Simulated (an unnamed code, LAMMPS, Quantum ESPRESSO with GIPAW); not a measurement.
# 29Si and 27Al NMR of a model of aluminosilicate glass, part 2 of 3

LAMMPS, the unnamed code and Quantum ESPRESSO with GIPAW; PBE.

So far: A classical quench; Relaxation by DFT.

### Step 2. Relaxation by DFT (continued)

Level of this step: DFT, PBE, plane waves, PAW, scalar-relativistic, relaxation; PAW set soft_1 (unnamed code).

Relaxation path:

| step | energy less that of the first step (eV) | largest force component (eV/Å) | pressure (GPa) | volume (Å³) |
| --- | --- | --- | --- | --- |
| 1 | 0.0000 | 1.7591 | 9.40 | 380.34 |
| 2 | -1.0186 | 1.2066 | 4.83 | 390.94 |
| 3 | -1.6161 | 0.6193 | -1.34 | 408.63 |
| 4 | -1.7271 | 0.4470 | -0.70 | 407.38 |
| 5 | -1.8073 | 0.8609 | 0.76 | 407.82 |
| 6 | -1.8785 | 0.4481 | -0.41 | 414.96 |
| 7 | -1.9202 | 0.3315 | 0.18 | 409.36 |
| 8 | -1.9121 | 0.3346 | 0.04 | 412.19 |
| 9 | -1.9442 | 0.0517 | 0.11 | 411.11 |
| 10 | -1.9458 | 0.0323 | 0.04 | 411.49 |
| 11* | -2.0936 | 0.0333 | 0.62 | 411.49 |
| 12 | -2.0404 | 0.4883 | 0.11 | 419.55 |
| 13 | -2.1007 | 0.0435 | 0.11 | 416.46 |
| 14 | -2.0991 | 0.0486 | 0.00 | 418.26 |
| 15 | -2.0989 | 0.0262 | -0.02 | 418.68 |
| 16* | -2.1152 | 0.0261 | 0.00 | 418.68 |

Relaxation steps marked * repeat the geometry before them on a plane-wave basis chosen anew for their cell, so energy and pressure can jump there. Relaxation steps 8, 12 were tried and not accepted.

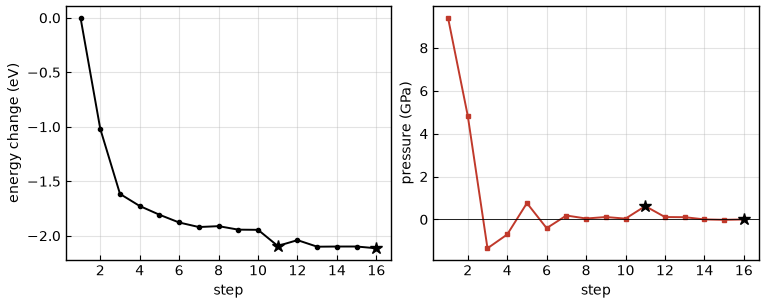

Energy and pressure along the relaxation. Stars mark steps on a basis chosen anew.

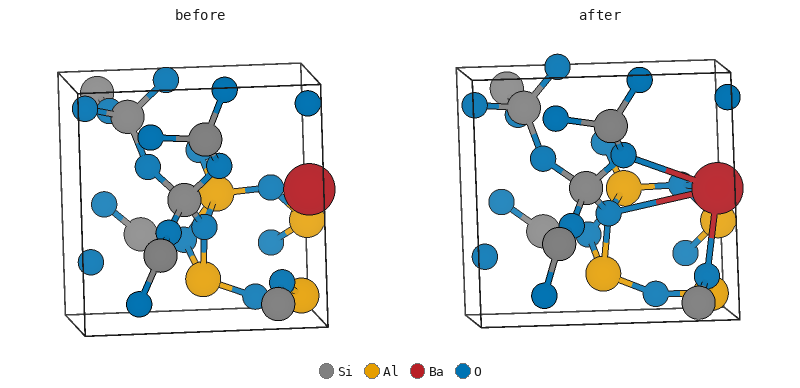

Before and after, at one scale. Bonds to atoms that aren't drawn are left out.

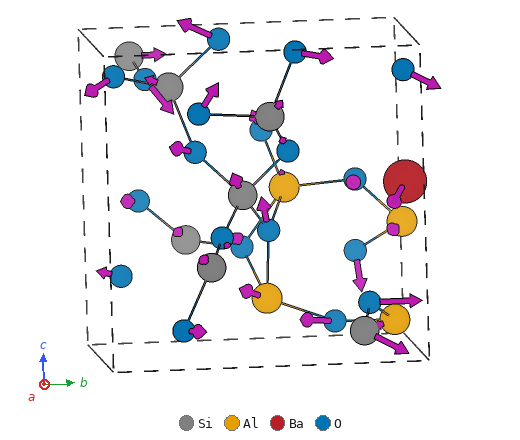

Displacements in the relaxation, exaggerated, measured against the changing cell; the longest in the cell stands for 0.57 Å. Bonds to atoms that aren't drawn are left out. Some periodic images of atoms are drawn too.

| cell as run | before | after | change |
| --- | --- | --- | --- |
| a (Å) | 7.245 | 7.340 | +1.3 % |
| b (Å) | 7.245 | 7.719 | +6.5 % |
| c (Å) | 7.245 | 7.413 | +2.3 % |
| α (°) | 90.00 | 91.00 | +1.1 % |
| β (°) | 90.00 | 85.81 | -4.7 % |
| γ (°) | 90.00 | 91.76 | +2.0 % |
| volume (Å³/atom) | 12.68 | 13.96 | +10.1 % |

The atoms that moved most (Å, as changes of fractional coordinates times the final cell):

| atom | dx | dy | dz | length |
| --- | --- | --- | --- | --- |
| Ba11 | -0.513 | -0.066 | -0.228 | 0.565 |
| O24 | 0.385 | -0.328 | 0.059 | 0.509 |
| O29 | 0.047 | 0.432 | 0.005 | 0.434 |
| O28 | 0.130 | -0.347 | 0.178 | 0.411 |
| Si4 | -0.026 | 0.339 | -0.191 | 0.390 |
| O23 | -0.273 | -0.218 | -0.169 | 0.388 |
| O19 | -0.188 | 0.328 | -0.082 | 0.387 |
| O16 | -0.034 | 0.226 | -0.292 | 0.370 |

Final coordinates:

```xyz
30
Lattice="7.3345 -0.1146 0.2694 -0.1146 7.7180 -0.0640 0.2694 -0.0640 7.4082" Properties=species:S:1:pos:R:3 pbc="T T T"
Si    7.4306    2.2754    2.6851
Si    6.7588    3.9748    6.0817
Si    4.7473    3.3403    4.0777
Si    6.5235    6.4475    0.6936
Si    0.2979    1.4193    6.7341
Si    3.3567    1.6694    6.4172
Al    2.8026    3.9269    1.3317
Al    1.3391    7.5131    2.6582
Al    1.8166    4.6979    3.7695
Al    3.4671    7.0621    0.6891
Ba    4.5842    7.2678    3.9100
O     0.4545    1.1449    3.3698
O     4.0440    2.1409    4.9407
O     3.5492    4.0829    3.1940
O     6.5515    2.3570    6.3495
O     1.7609    1.6095    6.0703
O     0.2520    6.5974    1.6213
O     1.2314    3.6435    2.3717
O     6.6847    4.8822    7.4185
O     0.8319    4.2218    5.0712
O     2.9050    0.4053    1.9788
O     5.9006    2.7856    3.0689
O     3.9335    0.1595    6.6009
O     2.7848    5.4743    0.6676
O     7.0654    7.4548    6.8418
O     2.0413    6.3899    3.8253
O     7.4189    1.7859    1.1564
O     3.6472    2.6855    7.6260
O     5.0973    6.8326    1.3522
O     5.4688    4.4303    5.0855
```

### Step 3. Field gradients

Quadrupolar couplings follow from the ground-state density, with its shape near the nuclei restored by PAW, so they come from a single point.

This step: DFT, PBE, plane waves, PAW, scalar-relativistic, field gradients; PAW set soft_1, on the relaxed atoms.

File input.yaml:

```yaml
crystal:
  lattice:
    - [7.33454628, -0.11462714, 0.26940152]
    - [-0.11462714, 7.71798241, -0.06401452]
    - [0.26940152, -0.06401452, 7.40823613]
  atoms:
    - { symbol: Si, position: [1.00591468, 0.31248145, 0.32856502] }
    - { symbol: Si, position: [0.90074639, 0.53495428, 0.79279936] }
[... 22 atom lines left out ...]
    - { symbol: O, position: [0.94576036, 0.98738603, 0.89768249] }
    - { symbol: O, position: [0.27251807, 0.8362322, 0.51367768] }
    - { symbol: O, position: [1.01090429, 0.24741554, 0.12147376] }
    - { symbol: O, position: [0.46563438, 0.36328765, 1.01560037] }
    - { symbol: O, position: [0.70293519, 0.89709472, 0.1647094] }
    - { symbol: O, position: [0.73042091, 0.59039247, 0.66500882] }
  symmetry: { detect: false }
kpoints:
  mp_grid: { grid: [2, 2, 2] }
scf:
  occupations: { method: fixed }
hamiltonian:
  xc: pbe
  pseudopotentials: { kind: paw, frozen_core: stored, paw: { folder: soft_1 } }
output:
  forces: true
  stress: true
  efg: { quadrupole_moments_barn: { Al: 0.1466, Ba: 0.236, O: -0.02558 } }
  write_density: true
  write_potential: true
  elf: true
  volumetric_format: npy
```

Launch:

```console
> dft run input.yaml --threads 4 --pin off --max-ram 14336MiB --backend cpu --events-out ev --progress --plain --runs-dir out
```

Numbers of over 12 decimals in the logs are rounded to 6 here.

The log of the run:

```text
[... set-up, SCF cycles and energies left out ...]
--- PAW observables at the nuclei: V_zz in 10²¹ V/m², potentials from the cell's mean, atoms counted from 1 ---
  atom   1  Si V_zz =    -2.644649   η = 0.2295   by run symmetry: not_imposed
            electrostatic potential = -1354.727635 V   contact ρ = none
  atom   2  Si V_zz =    +2.097798   η = 0.7517   by run symmetry: not_imposed
            electrostatic potential = -1354.939161 V   contact ρ = none
  atom   3  Si V_zz =    -1.112720   η = 0.9978   by run symmetry: not_imposed
            electrostatic potential = -1354.185065 V   contact ρ = none
  atom   4  Si V_zz =    +2.137611   η = 0.9211   by run symmetry: not_imposed
            electrostatic potential = -1355.617715 V   contact ρ = none
  atom   5  Si V_zz =    +1.918183   η = 0.4748   by run symmetry: not_imposed
            electrostatic potential = -1354.994807 V   contact ρ = none
  atom   6  Si V_zz =    +2.816281   η = 0.9968   by run symmetry: not_imposed
            electrostatic potential = -1355.188705 V   contact ρ = none
  atom   7  Al V_zz =    +5.063751   η = 0.7225   by run symmetry: not_imposed   C_q = +17.9498 MHz
            electrostatic potential = -1225.866478 V   contact ρ = none
  atom   8  Al V_zz =    +1.749987   η = 0.8176   by run symmetry: not_imposed   C_q = +6.2033 MHz
            electrostatic potential = -1227.614775 V   contact ρ = none
  atom   9  Al V_zz =    +5.335305   η = 0.4843   by run symmetry: not_imposed   C_q = +18.9124 MHz
            electrostatic potential = -1226.078304 V   contact ρ = none
  atom  10  Al V_zz =    -1.680712   η = 0.6666   by run symmetry: not_imposed   C_q = -5.9577 MHz
            electrostatic potential = -1227.792201 V   contact ρ = none
  atom  11  Ba V_zz =   -13.155286   η = 0.6290   by run symmetry: not_imposed   C_q = -75.0700 MHz
            electrostatic potential = -9619.536984 V   contact ρ = none
  atom  12  O  V_zz =    +6.674938   η = 0.4201   by run symmetry: not_imposed   C_q = -4.1286 MHz
            electrostatic potential = -620.294118 V   contact ρ = none
  atom  13  O  V_zz =   +10.002455   η = 0.4607   by run symmetry: not_imposed   C_q = -6.1867 MHz
            electrostatic potential = -618.950850 V   contact ρ = none
  atom  14  O  V_zz =    -7.669186   η = 0.7579   by run symmetry: not_imposed   C_q = +4.7436 MHz
            electrostatic potential = -618.515374 V   contact ρ = none
  atom  15  O  V_zz =    +9.532236   η = 0.4884   by run symmetry: not_imposed   C_q = -5.8959 MHz
            electrostatic potential = -619.488215 V   contact ρ = none
  atom  16  O  V_zz =   +10.017276   η = 0.2272   by run symmetry: not_imposed   C_q = -6.1959 MHz
            electrostatic potential = -619.779620 V   contact ρ = none
  atom  17  O  V_zz =    +7.681656   η = 0.4195   by run symmetry: not_imposed   C_q = -4.7513 MHz
            electrostatic potential = -620.696348 V   contact ρ = none
  atom  18  O  V_zz =    -7.809072   η = 0.9731   by run symmetry: not_imposed   C_q = +4.8301 MHz
            electrostatic potential = -618.796793 V   contact ρ = none
  atom  19  O  V_zz =   +10.310832   η = 0.2223   by run symmetry: not_imposed   C_q = -6.3775 MHz
            electrostatic potential = -619.572043 V   contact ρ = none
  atom  20  O  V_zz =    +8.179904   η = 0.3906   by run symmetry: not_imposed   C_q = -5.0594 MHz
            electrostatic potential = -620.180467 V   contact ρ = none
  atom  21  O  V_zz =    -3.027856   η = 0.5881   by run symmetry: not_imposed   C_q = +1.8728 MHz
            electrostatic potential = -621.485170 V   contact ρ = none
  atom  22  O  V_zz =   +10.731740   η = 0.0705   by run symmetry: not_imposed   C_q = -6.6378 MHz
            electrostatic potential = -618.861183 V   contact ρ = none
  atom  23  O  V_zz =    +6.345494   η = 0.6927   by run symmetry: not_imposed   C_q = -3.9248 MHz
            electrostatic potential = -620.206162 V   contact ρ = none
  atom  24  O  V_zz =    +5.512283   η = 0.2849   by run symmetry: not_imposed   C_q = -3.4095 MHz
            electrostatic potential = -621.496864 V   contact ρ = none
  atom  25  O  V_zz =    +9.206415   η = 0.4751   by run symmetry: not_imposed   C_q = -5.6944 MHz
            electrostatic potential = -619.608521 V   contact ρ = none
  atom  26  O  V_zz =    -4.639576   η = 0.6361   by run symmetry: not_imposed   C_q = +2.8697 MHz
            electrostatic potential = -620.893347 V   contact ρ = none
  atom  27  O  V_zz =   +10.358015   η = 0.0338   by run symmetry: not_imposed   C_q = -6.4067 MHz
            electrostatic potential = -619.588857 V   contact ρ = none
  atom  28  O  V_zz =    +8.781511   η = 0.2261   by run symmetry: not_imposed   C_q = -5.4316 MHz
            electrostatic potential = -620.164193 V   contact ρ = none
  atom  29  O  V_zz =    +5.614987   η = 0.5597   by run symmetry: not_imposed   C_q = -3.4730 MHz
            electrostatic potential = -620.561459 V   contact ρ = none
  atom  30  O  V_zz =    +8.327241   η = 0.7252   by run symmetry: not_imposed   C_q = -5.1506 MHz
            electrostatic potential = -618.892788 V   contact ρ = none
--- Band table (eV; the first three rows and the last of 8) ---
[...]
```

The job ended after 11 s (4 threads of Arm Neoverse V2, shared host; peak memory 1.3 GiB).

The largest coupling is 75.1 MHz, on Ba11 (Ba[6]).

### Step 4. The SCF step for GIPAW

gipaw.x reads the ground state of pw.x, so the SCF is repeated there with files that carry the core reconstruction and a tight threshold.

A patched development version of Quantum ESPRESSO. The PAW files were made with ld1.x from the pslibrary 1.0.0 recipes, with GIPAW reconstruction switched on.

File scf.in:

```
&control
  calculation = 'scf'
  prefix = 'x'
  outdir = './tmp/'
  pseudo_dir = './'
/
&system
  ibrav = 0
  nat = 30
  ntyp = 4
  ecutwfc = 50
  ecutrho = 330
  nbnd = 80
  nosym = .true.
/
&electrons
  conv_thr = 1.0d-09
  mixing_beta = 0.7
  electron_maxstep = 100
/
ATOMIC_SPECIES
  Si 28.085 Si.pbe-n-kjpaw_psl.1.0.0-gipaw.UPF
  Al 26.982 Al.pbe-n-kjpaw_psl.1.0.0-gipaw.UPF
  Ba 137.327 Ba.pbe-spn-kjpaw_psl.1.0.0-gipaw.UPF
  O 15.999 O.pbe-n-kjpaw_psl.1.0.0-gipaw.UPF
CELL_PARAMETERS angstrom
  7.33454628 -0.11462714 0.26940152
  -0.11462714 7.71798241 -0.06401452
  0.26940152 -0.06401452 7.40823613
ATOMIC_POSITIONS crystal
  Si 1.00591468 0.31248145 0.32856502
  Si 0.90074639 0.53495428 0.79279936
  Si 0.63471368 0.44662298 0.53121165
  Si 0.90019386 0.84931861 0.06823402
  Si 0.01017961 0.19159683 0.91028603
  Si 0.42992925 0.22975525 0.85257136
  Al 0.38391525 0.51591829 0.17025561
  Al 0.18463650 0.97918384 0.36057012
  Al 0.23875151 0.61643285 0.50546689
  Al 0.48406923 0.92289490 0.08338585
  Ba 0.62108504 0.95515472 0.51345898
  O 0.04766613 0.15282253 0.45445917
  O 0.53202460 0.29068370 0.65007947
  O 0.47696298 0.53956399 0.41845423
  O 0.86788796 0.32514807 0.82834168
  O 0.21361574 0.21845304 0.81351898
  O 0.03950226 0.85725642 0.22482167
  O 0.16365672 0.47714957 0.31831800
  O 0.88581171 0.65381579 0.97481903
  O 0.09688784 0.55413241 0.68580257
  O 0.38770742 0.06037825 0.25352457
  O 0.79609263 0.37596922 0.38855381
  O 0.50479139 0.03540770 0.87297248
  O 0.38784441 0.71573170 0.08219693
  O 0.94576036 0.98738603 0.89768249
  O 0.27251807 0.83623220 0.51367768
  O 1.01090429 0.24741554 0.12147376
  O 0.46563438 0.36328765 1.01560037
  O 0.70293519 0.89709472 0.16470940
  O 0.73042091 0.59039247 0.66500882
K_POINTS automatic
  2 2 2 1 1 1
```

Launch:

```console
> mpirun -np 4 pw.x -nk 2 -in scf.in > scf.out
```

The log of the run:

```text
[...]
as large as its charge; the limit is 4.5
     Functions over the limit replaced by smooth ones with the moment of the charge, as mend_augmentation asks: 4
     This moves results (see INPUT_PW). Waves and levels in the save fit builds from 8.0dev_s219 on

     bravais-lattice index     =            0
     lattice parameter (alat)  =      13.8713  a.u.
     unit-cell volume          =    2825.4001 (a.u.)^3
     number of atoms/cell      =           30
     number of atomic types    =            4
     number of electrons       =       160.00
     number of Kohn-Sham states=           80
     kinetic-energy cutoff     =      50.0000  Ry
     charge density cutoff     =     330.0000  Ry
     scf convergence threshold =      1.0E-09
     mixing beta               =       0.7000
     number of iterations used =            8  plain     mixing
     Exchange-correlation= SLA-PW-PBX-PBC
                           (   1   4   3   4   0   0   0)
[...]
Si                4.00    28.08500     Si( 1.00)
     Al                3.00    26.98200     Al( 1.00)
     Ba               10.00   137.32700     Ba( 1.00)
     O                 6.00    15.99900     O ( 1.00)

     No symmetry found
[...]
number of k points=     4
[...]
Dense  grid:   285967 G-vectors     FFT dimensions: (  81,  90,  81)

     Smooth grid:   134975 G-vectors     FFT dimensions: (  64,  72,  64)

     Check: negative core charge=   -0.000003

     Initial potential from superposition of free atoms

     starting charge     159.9705, renormalised to     160.0000
     Starting wfcs are  121 randomized atomic wfcs

     Self-consistent Calculation

     iteration #  1     ecut=    50.00 Ry     beta= 0.70
     Davidson diagonalization with overlap
     ethr =  1.00E-02,  avg # of iterations =  2.0

     total energy              =   -1662.92835167 Ry
     estimated scf accuracy    <       9.98116364 Ry

     iteration #  2     ecut=    50.00 Ry     beta= 0.70
     Davidson diagonalization with overlap
     ethr =  6.24E-03,  avg # of iterations =  6.2

     total energy              =   -1668.73015112 Ry
     estimated scf accuracy    <       4.22296186 Ry

     iteration #  3     ecut=    50.00 Ry     beta= 0.70
     Davidson diagonalization with overlap
     ethr =  2.64E-03,  avg # of iterations =  4.0

     total energy              =   -1668.93020504 Ry
     estimated scf accuracy    <       1.04473488 Ry

     iteration #  4     ecut=    50.00 Ry     beta= 0.70
     Davidson diagonalization with overlap
     ethr =  6.53E-04,  avg # of iterations =  5.2

     total energy              =   -1669.49431358 Ry
     estimated scf accuracy    <       0.11297480 Ry

     iteration #  5     ecut=    50.00 Ry     beta= 0.70
     Davidson diagonalization with overlap
     ethr =  7.06E-05,  avg # of iterations =  9.5

     total energy              =   -1669.54760010 Ry
     estimated scf accuracy    <       0.28612401 Ry

     iteration #  6     ecut=    50.00 Ry     beta= 0.70
     Davidson diagonalization with overlap
     ethr =  7.06E-05,  avg # of iterations =  5.0

     total energy              =   -1669.52068709 Ry
     estimated scf accuracy    <       0.08678378 Ry

[...]
total energy              =   -1669.57438010 Ry
[...]
iteration # 21     ecut=    50.00 Ry     beta= 0.70
     Davidson diagonalization with overlap
     ethr =  4.50E-11,  avg # of iterations =  3.5

     total energy              =   -1669.57438012 Ry
     estimated scf accuracy    <          5.2E-09 Ry

     iteration # 22     ecut=    50.00 Ry     beta= 0.70
     Davidson diagonalization with overlap
     ethr =  3.26E-12,  avg # of iterations =  8.0

     total energy              =   -1669.57438013 Ry
     estimated scf accuracy    <          1.3E-09 Ry

     iteration # 23     ecut=    50.00 Ry     beta= 0.70
     Davidson diagonalization with overlap
     ethr =  8.32E-13,  avg # of iterations =  5.5

     End of self-consistent calculation
     [one-electron energies left out]

!    total energy              =   -1669.57438013 Ry
     total all-electron energy =    -24557.404511 Ry
     estimated scf accuracy    <          5.7E-10 Ry

     The total energy is the sum of the following terms:
     one-electron contribution =    -355.48022735 Ry
     hartree contribution      =     269.34087506 Ry
     xc contribution           =    -212.78202243 Ry
     ewald contribution        =    -461.64288881 Ry
     one-center paw contrib.   =    -909.01011659 Ry

     convergence has been achieved in  23 iterations
[...]
JOB DONE.
```

Hardware: 4 MPI ranks.

(Continued in part 3 of 3.)

[Banner, clock, file and message-heading lines were taken out of the pw.x and gipaw.x logs.]

[Logs are printed without paths, hosts, clocks, repeated set-up lines and the standing remarks that a program may print on its own settings, such as how far it seeks lower states.]

[Hosts, paths, dates, database ids (printed as entryN), source tags and the programs' standing remarks are cut or masked in the printed files.]

[Where a shifted k mesh is named, it is that of the shielding runs; field gradients and relaxations by the unnamed code can have run on the unshifted mesh.]

[This study's Quantum ESPRESSO runs used a patched development version (8.0dev).]
